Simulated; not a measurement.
**C6H6F2O4Zr (charge +1, doublet): density, localisation and related maps**

```xyz
19

Zr    1.0345    0.0128    1.0400
F     0.7252   -0.1426    2.9064
F     2.9004    0.1874    0.7387
O    -1.1802    0.1244    0.6968
C    -2.0201    1.0608    0.5649
C    -1.6855    2.4482    0.6188
C    -0.3451    2.9018    0.7948
O     0.6576    2.1316    0.8935
H    -3.0840    0.7783    0.3970
H    -2.4892    3.1947    0.5367
H    -0.1514    3.9946    0.8752
O     0.9161   -2.1121    0.6886
C     0.8323   -2.8958   -0.3050
C     0.6580   -2.4609   -1.6518
C     0.5889   -1.0785   -2.0039
O     0.7046   -0.1303   -1.1749
H     0.9251   -3.9851   -0.0974
H     0.5895   -3.2182   -2.4467
H     0.4233   -0.8111   -3.0720
```

Geometry: PBE-D4/def2-SVP; core potentials replace the inner electrons of Zr.

Computed with UKS PBE0-D4/def2-TZVP.

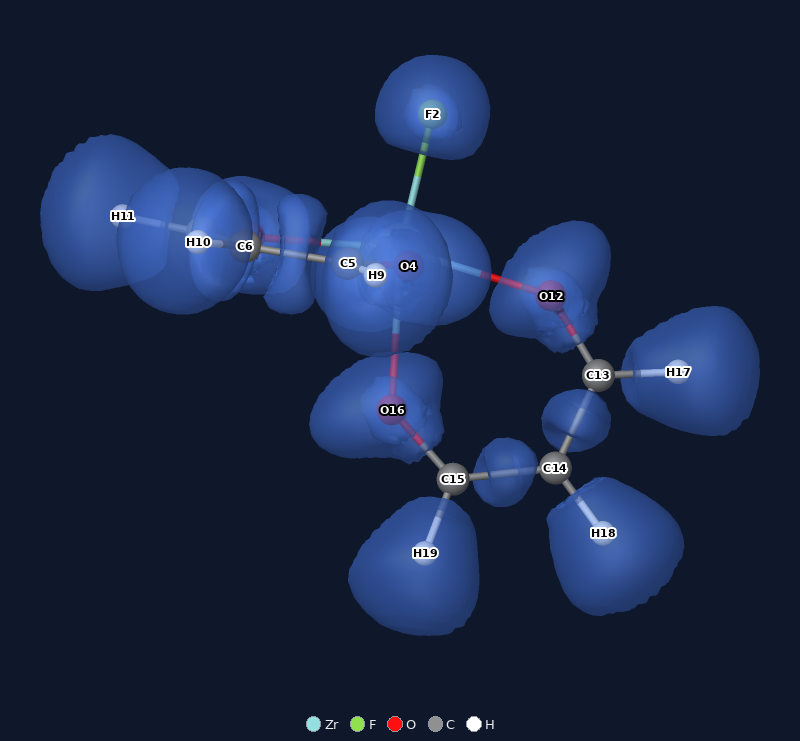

Figure 1. Isosurface of the electron localisation function at 0.75 (blue), seen at an oblique angle. Core shells and regions of very low density are left out.

Identify the bonds, lone pairs and shells in this picture.

Answer. The ELF exceeds this value in four regions between bonded C–C atoms (shared pairs), six regions around hydrogen nuclei, four regions on O in which the atom's valence shell and bonds are merged and two regions wrapped around F (the valence shell of each).


C–O (1.26 Å): the ELF peaks at about 0.85 between the atoms (a polar covalent bond). C–C (1.43 Å): the ELF peaks at about 0.95 between the atoms, as expected for a covalent bond.

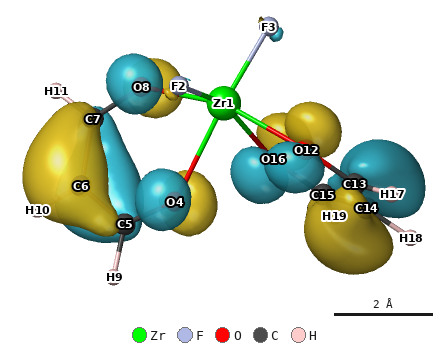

Figure 2. The HOMO (α) at ±0.1 Å⁻³ᐟ² (yellow and cyan are the two phases), seen at a tilt.

What is the character of this orbital?

Answer. Its weight (Hirshfeld) is mainly on C6 (about 20 %), C14 (about 20 %), O16 (about 10 %), O4 (about 10 %), O8 (about 5 %) and O12 (about 5 %). Its energy is −12.54 eV.

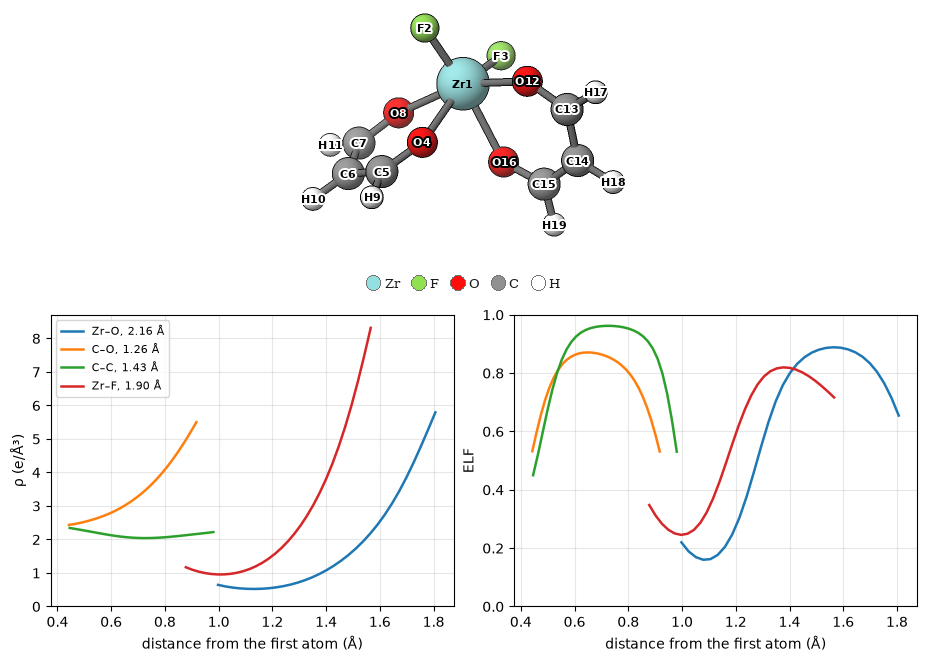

Figure 3. Electron density and ELF along straight lines between neighbouring atoms. The curves leave out the atomic cores. The structure is drawn too.

What can be read from the curves?

Answer. Zr–O (2.16 Å): ρ at the midpoint is about 0.54 e/Å³; the ELF peaks at about 0.90 in the valence shell of O, 0.6 Å from its nucleus, and drops to about 0.15 between the two atoms.
C–O (1.26 Å): ρ is about 2.9 e/Å³ halfway; the ELF peaks at about 0.85 between the atoms; a polar covalent bond.
C–C (1.43 Å): the density is about 2 e/Å³ at the midpoint; the ELF peaks at about 0.95 between the atoms, as expected for a covalent bond.
Zr–F (1.90 Å): ρ at the midpoint is about 1 e/Å³; the ELF peaks at about 0.80 in the valence shell of F, 0.5 Å from its nucleus, and drops to about 0.25 between the two atoms.

The PBE0-D4/def2-TZVP single point behind this (19 atoms in its input) needed 7 s on one NVIDIA H100 GPU, with 2 threads of AMD EPYC 7R13. Command: `dft run in.yaml --threads 2 --pin off --events-out ev --progress --plain --max-ram 32768MiB --backend cuda --devices 0, --max-vram 18GiB`. The host and GPU were shared, and the program was a development build.
